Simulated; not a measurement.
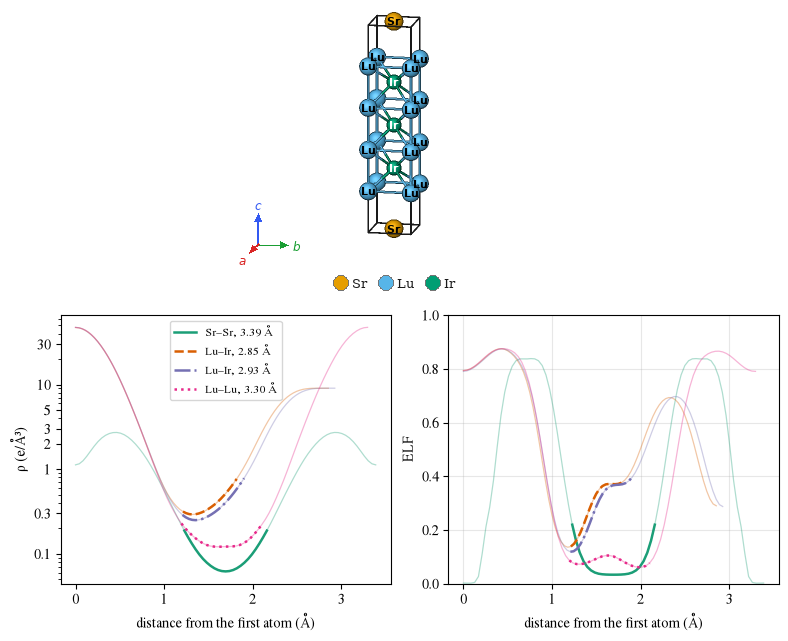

SrLu4Ir3. Valence pseudo-density and electron localisation function along straight lines between neighbouring atoms. Thin, pale parts lie inside the atomic spheres. The structure is drawn too.

Space group P4/mmm; a cell that goes back to a database of computed crystals (as listed there, or changed since), not necessarily the ambient phase; a generated structure, not necessarily the stable one; computed without spin polarisation.

All numbers below come from DFT PBE, scalar-relativistic, plane waves, PAW.

The density is the valence pseudo-density of a PAW calculation; it isn't the true density close to the nuclei.

Question: What can be read from the curves?

Answer: Sr–Sr (3.39 Å): ρ is about 0.06 e/Å³ halfway; the ELF is about 0.05 at the midpoint; no shared electron pair shows on this line.
Lu–Ir (2.85 Å): ρ is about 0.31 e/Å³ halfway; the ELF is about 0.30 at the midpoint: no localised pair shows between them.
Lu–Ir (2.93 Å): ρ at the midpoint is about 0.27 e/Å³; the ELF is about 0.25 at the midpoint; no shared electron pair shows on this line.
Lu–Lu (3.30 Å): the density is about 0.12 e/Å³ at the midpoint; the ELF is about 0.10 at the midpoint; no shared electron pair shows on this line.

Run time: the PBE single point behind this (8 atoms in its input) needed 3.5 min of wall time on one thread of Intel Xeon at 2.5 GHz (Skylake/Cascade Lake), with a peak memory of 1 GiB. Command: `dft run input.yaml --threads 1 --pin off --max-ram 2560MiB --backend cpu --events-out ev --progress --plain --runs-dir out`. The host was shared, and the program was a development build.
